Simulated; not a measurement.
## Molecular dynamics, with input and output: GaN2H4Cl (part 1 of 5)

The run: molecular dynamics of GaN2H4Cl. Method and program: RKS PBE-D4/def2-SVP.

It belongs to a series of runs on one base structure; here: dynamics from the start.

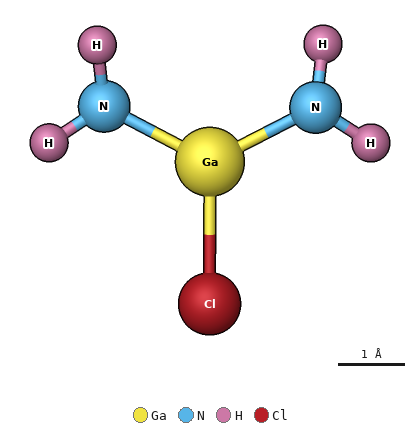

The starting structure (ball-and-stick view, seen on its broad side). Sticks mark near contacts. Bond lengths as drawn: Cl–Ga 2.17 Å, Ga–N 1.82 to 1.83 Å and H–N 1.02 Å.

**Input**
```yaml
crystal:
  periodic: [false, false, false]
  atoms:
    - { symbol: Ga, position_ang: [-0.107096, 0.078376, 0.063625] }
    - { symbol: "N", position_ang: [0.002455, -0.26589, 1.852375] }
    - { symbol: H, position_ang: [-0.803011, -0.078802, 2.454307] }
    - { symbol: H, position_ang: [0.87242, -0.026683, 2.333835] }
    - { symbol: Cl, position_ang: [1.749872, 0.438442, -0.999849] }
    - { symbol: "N", position_ang: [-1.653375, 0.14435, -0.90447] }
    - { symbol: H, position_ang: [-2.474538, -0.367483, -0.572602] }
    - { symbol: H, position_ang: [-1.579026, 0.077691, -1.92222] }
basis:
  gaussian: { orbitals: def2-SVP }
hamiltonian:
  xc: pbe
  dispersion: d4
md:
  timestep: 0.25
  n_steps: 250
  ensemble: nvt_langevin
  temperature: 200.0
  initial_velocities: maxwell_boltzmann
  seed: 864511
  friction: 0.001
```

Run on 2 threads of Intel Xeon @ 2.50GHz (Skylake/Cascade Lake), 32 GiB of memory available, shared host.

Launch command:
```bash
dft run input.yaml --threads 2 --pin off --max-ram 3072MiB --backend cpu --events-out ev --progress --plain --runs-dir out
```

**Output**
```
Engine: dft, x86_64-unknown-linux-gnu
Functional definition: PBE
  parameter kappa = 0.804
  parameter beta = 0.06672455060314922
  exchange = pbe_x(kappa = kappa, mu = beta*pi^2/3)
  correlation = pbe_c(beta = beta)
1126 factors; their error is unknown
mean field evaluation 1: about -67901.9265 eV, gradient 9.3e1 eV
mean field evaluation 2: about -67816.4235 eV, gradient 1.8e2 eV
mean field evaluation 4: about -67918.1025 eV, gradient 1.7e1 eV
mean field evaluation 8: about -67918.8441 eV, gradient 9.4e-2 eV
mean field evaluation 16: about -67918.7825 eV, gradient 3.3e-5 eV
mean field -67918.78252462 eV, -2495.9692207756 hartree, gradient 3.3e-5 eV, S^2 0.000000; 0 other end points of the search recorded, 0 dependent functions left out
the calculation of the forces begins
reference -67918.78256179 eV, -2495.9692221416 hartree; 33, 33 occupied and 65, 65 virtual orbitals, 1126 factors
md step     0: t =     0.00 fs  T =   175.0 K  F+E_penalty+E_count = -67918.94917334 eV  E_kin = 0.180964 eV  (27 SCF iters)
these checks for a lower state are left out or cut short: starts, cluster_reference, orbital_swaps, neighbouring_geometries, increment
1126 factors; their error is unknown
mean field -67918.78101285 eV, -2495.9691652190 hartree, gradient 2.1e-5 eV, S^2 0.000000; 0 other end points of the search recorded, 0 dependent functions left out
the calculation of the forces begins
reference -67918.78105002 eV, -2495.9691665848 hartree; 33, 33 occupied and 65, 65 virtual orbitals, 1126 factors
md step     1: t =     0.25 fs  T =   172.3 K  F+E_penalty+E_count = -67918.94768791 eV  E_kin = 0.178140 eV  (30 SCF iters)
[... from here on the SCF iterations and repeated set-up lines of each step are left out, up to the last step ...]
md step     2: t =     0.50 fs  T =   166.3 K  F+E_penalty+E_count = -67918.94341793 eV  E_kin = 0.171999 eV  (30 SCF iters)
md step     3: t =     0.75 fs  T =   160.5 K  F+E_penalty+E_count = -67918.93677684 eV  E_kin = 0.165935 eV  (30 SCF iters)
md step     4: t =     1.00 fs  T =   152.2 K  F+E_penalty+E_count = -67918.92841522 eV  E_kin = 0.157384 eV  (30 SCF iters)
md step     5: t =     1.25 fs  T =   143.8 K  F+E_penalty+E_count = -67918.91920983 eV  E_kin = 0.148689 eV  (30 SCF iters)
md step     6: t =     1.50 fs  T =   134.8 K  F+E_penalty+E_count = -67918.91021261 eV  E_kin = 0.139359 eV  (30 SCF iters)
md step     7: t =     1.75 fs  T =   127.7 K  F+E_penalty+E_count = -67918.90233245 eV  E_kin = 0.132103 eV  (30 SCF iters)
md step     8: t =     2.00 fs  T =   121.9 K  F+E_penalty+E_count = -67918.89646400 eV  E_kin = 0.126024 eV  (30 SCF iters)
md step     9: t =     2.25 fs  T =   118.7 K  F+E_penalty+E_count = -67918.89339106 eV  E_kin = 0.122729 eV  (30 SCF iters)
md step    10: t =     2.50 fs  T =   119.4 K  F+E_penalty+E_count = -67918.89306556 eV  E_kin = 0.123462 eV  (30 SCF iters)
md step    11: t =     2.75 fs  T =   122.6 K  F+E_penalty+E_count = -67918.89524634 eV  E_kin = 0.126808 eV  (30 SCF iters)
md step    12: t =     3.00 fs  T =   130.7 K  F+E_penalty+E_count = -67918.89955609 eV  E_kin = 0.135159 eV  (30 SCF iters)
md step    13: t =     3.25 fs  T =   137.6 K  F+E_penalty+E_count = -67918.90523924 eV  E_kin = 0.142299 eV  (30 SCF iters)
md step    14: t =     3.50 fs  T =   145.1 K  F+E_penalty+E_count = -67918.91128686 eV  E_kin = 0.150064 eV  (29 SCF iters)
md step    15: t =     3.75 fs  T =   149.2 K  F+E_penalty+E_count = -67918.91675262 eV  E_kin = 0.154325 eV  (30 SCF iters)
md step    16: t =     4.00 fs  T =   155.1 K  F+E_penalty+E_count = -67918.92092207 eV  E_kin = 0.160398 eV  (29 SCF iters)
md step    17: t =     4.25 fs  T =   156.4 K  F+E_penalty+E_count = -67918.92314309 eV  E_kin = 0.161741 eV  (29 SCF iters)
md step    18: t =     4.50 fs  T =   158.0 K  F+E_penalty+E_count = -67918.92303040 eV  E_kin = 0.163380 eV  (27 SCF iters)
md step    19: t =     4.75 fs  T =   156.5 K  F+E_penalty+E_count = -67918.92049181 eV  E_kin = 0.161788 eV  (29 SCF iters)
md step    20: t =     5.00 fs  T =   153.7 K  F+E_penalty+E_count = -67918.91559870 eV  E_kin = 0.158892 eV  (30 SCF iters)
md step    21: t =     5.25 fs  T =   145.5 K  F+E_penalty+E_count = -67918.90869879 eV  E_kin = 0.150447 eV  (30 SCF iters)
md step    22: t =     5.50 fs  T =   138.0 K  F+E_penalty+E_count = -67918.90035790 eV  E_kin = 0.142726 eV  (30 SCF iters)
md step    23: t =     5.75 fs  T =   126.6 K  F+E_penalty+E_count = -67918.89131202 eV  E_kin = 0.130892 eV  (30 SCF iters)
md step    24: t =     6.00 fs  T =   116.6 K  F+E_penalty+E_count = -67918.88226589 eV  E_kin = 0.120604 eV  (30 SCF iters)
md step    25: t =     6.25 fs  T =   110.3 K  F+E_penalty+E_count = -67918.87385746 eV  E_kin = 0.114091 eV  (30 SCF iters)
md step    26: t =     6.50 fs  T =   103.2 K  F+E_penalty+E_count = -67918.86673318 eV  E_kin = 0.106692 eV  (30 SCF iters)
md step    27: t =     6.75 fs  T =    97.8 K  F+E_penalty+E_count = -67918.86137293 eV  E_kin = 0.101088 eV  (30 SCF iters)
md step    28: t =     7.00 fs  T =    94.0 K  F+E_penalty+E_count = -67918.85837157 eV  E_kin = 0.097204 eV  (29 SCF iters)
md step    29: t =     7.25 fs  T =    92.1 K  F+E_penalty+E_count = -67918.85809611 eV  E_kin = 0.095272 eV  (30 SCF iters)
md step    30: t =     7.50 fs  T =    93.8 K  F+E_penalty+E_count = -67918.86048236 eV  E_kin = 0.096955 eV  (30 SCF iters)
md step    31: t =     7.75 fs  T =    97.0 K  F+E_penalty+E_count = -67918.86512659 eV  E_kin = 0.100261 eV  (30 SCF iters)
md step    32: t =     8.00 fs  T =   102.9 K  F+E_penalty+E_count = -67918.87155634 eV  E_kin = 0.106417 eV  (30 SCF iters)
md step    33: t =     8.25 fs  T =   109.4 K  F+E_penalty+E_count = -67918.87915124 eV  E_kin = 0.113090 eV  (29 SCF iters)
md step    34: t =     8.50 fs  T =   117.5 K  F+E_penalty+E_count = -67918.88722582 eV  E_kin = 0.121482 eV  (29 SCF iters)
md step    35: t =     8.75 fs  T =   125.9 K  F+E_penalty+E_count = -67918.89505773 eV  E_kin = 0.130146 eV  (29 SCF iters)
md step    36: t =     9.00 fs  T =   133.2 K  F+E_penalty+E_count = -67918.90163544 eV  E_kin = 0.137716 eV  (29 SCF iters)
md step    37: t =     9.25 fs  T =   136.9 K  F+E_penalty+E_count = -67918.90605053 eV  E_kin = 0.141571 eV  (28 SCF iters)
md step    38: t =     9.50 fs  T =   142.1 K  F+E_penalty+E_count = -67918.90771611 eV  E_kin = 0.146944 eV  (30 SCF iters)
md step    39: t =     9.75 fs  T =   138.9 K  F+E_penalty+E_count = -67918.90630206 eV  E_kin = 0.143609 eV  (30 SCF iters)
md step    40: t =    10.00 fs  T =   134.0 K  F+E_penalty+E_count = -67918.90188648 eV  E_kin = 0.138594 eV  (30 SCF iters)
md step    41: t =    10.25 fs  T =   125.8 K  F+E_penalty+E_count = -67918.89483040 eV  E_kin = 0.130042 eV  (30 SCF iters)
md step    42: t =    10.50 fs  T =   117.2 K  F+E_penalty+E_count = -67918.88595083 eV  E_kin = 0.121203 eV  (30 SCF iters)
md step    43: t =    10.75 fs  T =   107.3 K  F+E_penalty+E_count = -67918.87628927 eV  E_kin = 0.110947 eV  (29 SCF iters)
md step    44: t =    11.00 fs  T =    98.5 K  F+E_penalty+E_count = -67918.86700276 eV  E_kin = 0.101822 eV  (30 SCF iters)
md step    45: t =    11.25 fs  T =    92.7 K  F+E_penalty+E_count = -67918.85902167 eV  E_kin = 0.095826 eV  (30 SCF iters)
md step    46: t =    11.50 fs  T =    85.7 K  F+E_penalty+E_count = -67918.85303190 eV  E_kin = 0.088645 eV  (30 SCF iters)
md step    47: t =    11.75 fs  T =    84.6 K  F+E_penalty+E_count = -67918.84974961 eV  E_kin = 0.087436 eV  (30 SCF iters)
md step    48: t =    12.00 fs  T =    85.9 K  F+E_penalty+E_count = -67918.84947650 eV  E_kin = 0.088860 eV  (30 SCF iters)
md step    49: t =    12.25 fs  T =    89.1 K  F+E_penalty+E_count = -67918.85208350 eV  E_kin = 0.092139 eV  (30 SCF iters)
md step    50: t =    12.50 fs  T =    97.3 K  F+E_penalty+E_count = -67918.85711380 eV  E_kin = 0.100584 eV  (30 SCF iters)
md step    51: t =    12.75 fs  T =   104.7 K  F+E_penalty+E_count = -67918.86364888 eV  E_kin = 0.108284 eV  (29 SCF iters)
md step    52: t =    13.00 fs  T =   111.5 K  F+E_penalty+E_count = -67918.87075870 eV  E_kin = 0.115262 eV  (30 SCF iters)
md step    53: t =    13.25 fs  T =   115.6 K  F+E_penalty+E_count = -67918.87748057 eV  E_kin = 0.119561 eV  (30 SCF iters)
md step    54: t =    13.50 fs  T =   121.2 K  F+E_penalty+E_count = -67918.88290880 eV  E_kin = 0.125316 eV  (30 SCF iters)
md step    55: t =    13.75 fs  T =   125.8 K  F+E_penalty+E_count = -67918.88632483 eV  E_kin = 0.130045 eV  (30 SCF iters)
md step    56: t =    14.00 fs  T =   128.6 K  F+E_penalty+E_count = -67918.88724687 eV  E_kin = 0.132941 eV  (28 SCF iters)
md step    57: t =    14.25 fs  T =   129.7 K  F+E_penalty+E_count = -67918.88549300 eV  E_kin = 0.134082 eV  (30 SCF iters)
md step    58: t =    14.50 fs  T =   128.7 K  F+E_penalty+E_count = -67918.88103984 eV  E_kin = 0.133037 eV  (30 SCF iters)
md step    59: t =    14.75 fs  T =   122.8 K  F+E_penalty+E_count = -67918.87420356 eV  E_kin = 0.126972 eV  (30 SCF iters)
md step    60: t =    15.00 fs  T =   114.0 K  F+E_penalty+E_count = -67918.86554793 eV  E_kin = 0.117928 eV  (30 SCF iters)
md step    61: t =    15.25 fs  T =   103.8 K  F+E_penalty+E_count = -67918.85577813 eV  E_kin = 0.107303 eV  (30 SCF iters)
md step    62: t =    15.50 fs  T =    93.8 K  F+E_penalty+E_count = -67918.84580306 eV  E_kin = 0.096955 eV  (30 SCF iters)
md step    63: t =    15.75 fs  T =    85.7 K  F+E_penalty+E_count = -67918.83646299 eV  E_kin = 0.088633 eV  (30 SCF iters)
md step    64: t =    16.00 fs  T =    79.9 K  F+E_penalty+E_count = -67918.82853618 eV  E_kin = 0.082601 eV  (30 SCF iters)
md step    65: t =    16.25 fs  T =    75.2 K  F+E_penalty+E_count = -67918.82270332 eV  E_kin = 0.077808 eV  (30 SCF iters)
md step    66: t =    16.50 fs  T =    69.7 K  F+E_penalty+E_count = -67918.81950725 eV  E_kin = 0.072068 eV  (30 SCF iters)
md step    67: t =    16.75 fs  T =    69.1 K  F+E_penalty+E_count = -67918.81922144 eV  E_kin = 0.071502 eV  (30 SCF iters)
md step    68: t =    17.00 fs  T =    73.1 K  F+E_penalty+E_count = -67918.82172298 eV  E_kin = 0.075598 eV  (30 SCF iters)
md step    69: t =    17.25 fs  T =    78.2 K  F+E_penalty+E_count = -67918.82680831 eV  E_kin = 0.080817 eV  (30 SCF iters)
md step    70: t =    17.50 fs  T =    83.7 K  F+E_penalty+E_count = -67918.83407714 eV  E_kin = 0.086517 eV  (30 SCF iters)
md step    71: t =    17.75 fs  T =    91.2 K  F+E_penalty+E_count = -67918.84276445 eV  E_kin = 0.094257 eV  (30 SCF iters)
md step    72: t =    18.00 fs  T =   101.0 K  F+E_penalty+E_count = -67918.85193946 eV  E_kin = 0.104408 eV  (30 SCF iters)
md step    73: t =    18.25 fs  T =   110.4 K  F+E_penalty+E_count = -67918.86066006 eV  E_kin = 0.114196 eV  (30 SCF iters)
md step    74: t =    18.50 fs  T =   117.5 K  F+E_penalty+E_count = -67918.86798968 eV  E_kin = 0.121526 eV  (30 SCF iters)
md step    75: t =    18.75 fs  T =   121.5 K  F+E_penalty+E_count = -67918.87313847 eV  E_kin = 0.125645 eV  (28 SCF iters)
md step    76: t =    19.00 fs  T =   125.1 K  F+E_penalty+E_count = -67918.87563002 eV  E_kin = 0.129374 eV  (30 SCF iters)
md step    77: t =    19.25 fs  T =   123.8 K  F+E_penalty+E_count = -67918.87519515 eV  E_kin = 0.127980 eV  (30 SCF iters)
md step    78: t =    19.50 fs  T =   119.0 K  F+E_penalty+E_count = -67918.87188880 eV  E_kin = 0.123022 eV  (29 SCF iters)
md step    79: t =    19.75 fs  T =   112.0 K  F+E_penalty+E_count = -67918.86623380 eV  E_kin = 0.115800 eV  (30 SCF iters)
md step    80: t =    20.00 fs  T =   104.2 K  F+E_penalty+E_count = -67918.85907704 eV  E_kin = 0.107744 eV  (30 SCF iters)
md step    81: t =    20.25 fs  T =    98.2 K  F+E_penalty+E_count = -67918.85126595 eV  E_kin = 0.101579 eV  (30 SCF iters)
md step    82: t =    20.50 fs  T =    91.8 K  F+E_penalty+E_count = -67918.84372650 eV  E_kin = 0.094933 eV  (30 SCF iters)
md step    83: t =    20.75 fs  T =    85.6 K  F+E_penalty+E_count = -67918.83761843 eV  E_kin = 0.088503 eV  (30 SCF iters)
md step    84: t =    21.00 fs  T =    80.5 K  F+E_penalty+E_count = -67918.83384666 eV  E_kin = 0.083205 eV  (30 SCF iters)
md step    85: t =    21.25 fs  T =    78.6 K  F+E_penalty+E_count = -67918.83299382 eV  E_kin = 0.081280 eV  (30 SCF iters)
md step    86: t =    21.50 fs  T =    80.9 K  F+E_penalty+E_count = -67918.83516492 eV  E_kin = 0.083651 eV  (30 SCF iters)
md step    87: t =    21.75 fs  T =    85.0 K  F+E_penalty+E_count = -67918.83969778 eV  E_kin = 0.087934 eV  (30 SCF iters)
md step    88: t =    22.00 fs  T =    92.4 K  F+E_penalty+E_count = -67918.84615765 eV  E_kin = 0.095520 eV  (30 SCF iters)
md step    89: t =    22.25 fs  T =   100.5 K  F+E_penalty+E_count = -67918.85392155 eV  E_kin = 0.103915 eV  (30 SCF iters)
md step    90: t =    22.50 fs  T =   112.1 K  F+E_penalty+E_count = -67918.86195582 eV  E_kin = 0.115884 eV  (30 SCF iters)
md step    91: t =    22.75 fs  T =   120.6 K  F+E_penalty+E_count = -67918.86935230 eV  E_kin = 0.124728 eV  (30 SCF iters)
md step    92: t =    23.00 fs  T =   128.7 K  F+E_penalty+E_count = -67918.87525226 eV  E_kin = 0.133079 eV  (30 SCF iters)
md step    93: t =    23.25 fs  T =   132.0 K  F+E_penalty+E_count = -67918.87890675 eV  E_kin = 0.136462 eV  (30 SCF iters)
md step    94: t =    23.50 fs  T =   130.9 K  F+E_penalty+E_count = -67918.87991683 eV  E_kin = 0.135389 eV  (29 SCF iters)
md step    95: t =    23.75 fs  T =   128.6 K  F+E_penalty+E_count = -67918.87818190 eV  E_kin = 0.132999 eV  (30 SCF iters)
md step    96: t =    24.00 fs  T =   123.5 K  F+E_penalty+E_count = -67918.87380789 eV  E_kin = 0.127707 eV  (30 SCF iters)
md step    97: t =    24.25 fs  T =   114.8 K  F+E_penalty+E_count = -67918.86725714 eV  E_kin = 0.118661 eV  (30 SCF iters)
md step    98: t =    24.50 fs  T =   106.4 K  F+E_penalty+E_count = -67918.85920602 eV  E_kin = 0.110064 eV  (30 SCF iters)
md step    99: t =    24.75 fs  T =    97.9 K  F+E_penalty+E_count = -67918.85031482 eV  E_kin = 0.101271 eV  (30 SCF iters)
md step   100: t =    25.00 fs  T =    90.2 K  F+E_penalty+E_count = -67918.84123713 eV  E_kin = 0.093263 eV  (30 SCF iters)
md step   101: t =    25.25 fs  T =    82.6 K  F+E_penalty+E_count = -67918.83266212 eV  E_kin = 0.085441 eV  (30 SCF iters)
md step   102: t =    25.50 fs  T =    75.5 K  F+E_penalty+E_count = -67918.82527460 eV  E_kin = 0.078039 eV  (30 SCF iters)
md step   103: t =    25.75 fs  T =    72.0 K  F+E_penalty+E_count = -67918.81960054 eV  E_kin = 0.074502 eV  (30 SCF iters)
md step   104: t =    26.00 fs  T =    69.1 K  F+E_penalty+E_count = -67918.81602510 eV  E_kin = 0.071405 eV  (30 SCF iters)
md step   105: t =    26.25 fs  T =    67.8 K  F+E_penalty+E_count = -67918.81477541 eV  E_kin = 0.070084 eV  (23 SCF iters)
md step   106: t =    26.50 fs  T =    70.4 K  F+E_penalty+E_count = -67918.81615949 eV  E_kin = 0.072813 eV  (31 SCF iters)
md step   107: t =    26.75 fs  T =    74.0 K  F+E_penalty+E_count = -67918.81987596 eV  E_kin = 0.076532 eV  (31 SCF iters)
md step   108: t =    27.00 fs  T =    79.6 K  F+E_penalty+E_count = -67918.82525276 eV  E_kin = 0.082291 eV  (30 SCF iters)
md step   109: t =    27.25 fs  T =    84.4 K  F+E_penalty+E_count = -67918.83191958 eV  E_kin = 0.087277 eV  (29 SCF iters)
md step   110: t =    27.50 fs  T =    93.4 K  F+E_penalty+E_count = -67918.83916127 eV  E_kin = 0.096609 eV  (30 SCF iters)
md step   111: t =    27.75 fs  T =   100.5 K  F+E_penalty+E_count = -67918.84601949 eV  E_kin = 0.103932 eV  (30 SCF iters)
md step   112: t =    28.00 fs  T =   107.4 K  F+E_penalty+E_count = -67918.85164955 eV  E_kin = 0.111090 eV  (30 SCF iters)
md step   113: t =    28.25 fs  T =   109.1 K  F+E_penalty+E_count = -67918.85530307 eV  E_kin = 0.112814 eV  (30 SCF iters)
md step   114: t =    28.50 fs  T =   110.7 K  F+E_penalty+E_count = -67918.85650049 eV  E_kin = 0.114430 eV  (29 SCF iters)
md step   115: t =    28.75 fs  T =   107.1 K  F+E_penalty+E_count = -67918.85505792 eV  E_kin = 0.110771 eV  (30 SCF iters)
md step   116: t =    29.00 fs  T =   102.2 K  F+E_penalty+E_count = -67918.85113313 eV  E_kin = 0.105708 eV  (30 SCF iters)
md step   117: t =    29.25 fs  T =    96.5 K  F+E_penalty+E_count = -67918.84530817 eV  E_kin = 0.099829 eV  (30 SCF iters)
md step   118: t =    29.50 fs  T =    90.4 K  F+E_penalty+E_count = -67918.83831145 eV  E_kin = 0.093458 eV  (30 SCF iters)
md step   119: t =    29.75 fs  T =    81.2 K  F+E_penalty+E_count = -67918.83097464 eV  E_kin = 0.083931 eV  (30 SCF iters)
md step   120: t =    30.00 fs  T =    75.7 K  F+E_penalty+E_count = -67918.82406562 eV  E_kin = 0.078270 eV  (30 SCF iters)
md step   121: t =    30.25 fs  T =    70.5 K  F+E_penalty+E_count = -67918.81851762 eV  E_kin = 0.072927 eV  (30 SCF iters)
md step   122: t =    30.50 fs  T =    66.7 K  F+E_penalty+E_count = -67918.81530948 eV  E_kin = 0.068945 eV  (23 SCF iters)
md step   123: t =    30.75 fs  T =    66.8 K  F+E_penalty+E_count = -67918.81491292 eV  E_kin = 0.069106 eV  (23 SCF iters)
md step   124: t =    31.00 fs  T =    69.3 K  F+E_penalty+E_count = -67918.81741717 eV  E_kin = 0.071658 eV  (23 SCF iters)
md step   125: t =    31.25 fs  T =    75.0 K  F+E_penalty+E_count = -67918.82244133 eV  E_kin = 0.077528 eV  (24 SCF iters)
md step   126: t =    31.50 fs  T =    83.1 K  F+E_penalty+E_count = -67918.82935108 eV  E_kin = 0.085967 eV  (30 SCF iters)
md step   127: t =    31.75 fs  T =    92.5 K  F+E_penalty+E_count = -67918.83739508 eV  E_kin = 0.095646 eV  (30 SCF iters)
md step   128: t =    32.00 fs  T =   100.9 K  F+E_penalty+E_count = -67918.84568991 eV  E_kin = 0.104334 eV  (30 SCF iters)
md step   129: t =    32.25 fs  T =   108.2 K  F+E_penalty+E_count = -67918.85337212 eV  E_kin = 0.111938 eV  (30 SCF iters)
md step   130: t =    32.50 fs  T =   114.2 K  F+E_penalty+E_count = -67918.85964060 eV  E_kin = 0.118127 eV  (30 SCF iters)
md step   131: t =    32.75 fs  T =   121.5 K  F+E_penalty+E_count = -67918.86393361 eV  E_kin = 0.125656 eV  (30 SCF iters)
md step   132: t =    33.00 fs  T =   125.2 K  F+E_penalty+E_count = -67918.86591633 eV  E_kin = 0.129494 eV  (29 SCF iters)
md step   133: t =    33.25 fs  T =   125.7 K  F+E_penalty+E_count = -67918.86542808 eV  E_kin = 0.129934 eV  (29 SCF iters)
md step   134: t =    33.50 fs  T =   124.7 K  F+E_penalty+E_count = -67918.86264371 eV  E_kin = 0.128909 eV  (30 SCF iters)
md step   135: t =    33.75 fs  T =   121.1 K  F+E_penalty+E_count = -67918.85802599 eV  E_kin = 0.125182 eV  (29 SCF iters)
md step   136: t =    34.00 fs  T =   117.4 K  F+E_penalty+E_count = -67918.85197090 eV  E_kin = 0.121385 eV  (30 SCF iters)
md step   137: t =    34.25 fs  T =   110.9 K  F+E_penalty+E_count = -67918.84500375 eV  E_kin = 0.114706 eV  (30 SCF iters)
md step   138: t =    34.50 fs  T =   103.6 K  F+E_penalty+E_count = -67918.83783206 eV  E_kin = 0.107174 eV  (30 SCF iters)
md step   139: t =    34.75 fs  T =    97.7 K  F+E_penalty+E_count = -67918.83116826 eV  E_kin = 0.100982 eV  (30 SCF iters)
md step   140: t =    35.00 fs  T =    93.0 K  F+E_penalty+E_count = -67918.82576561 eV  E_kin = 0.096190 eV  (30 SCF iters)
```

Time and hardware: the PBE-D4/def2-SVP dynamics run behind this (8 atoms in its input) needed 8.1 min of wall time on 2 threads of Intel Xeon Platinum 8259CL (Skylake/Cascade Lake). The machine was shared, so the time is rough. The program was a development build.
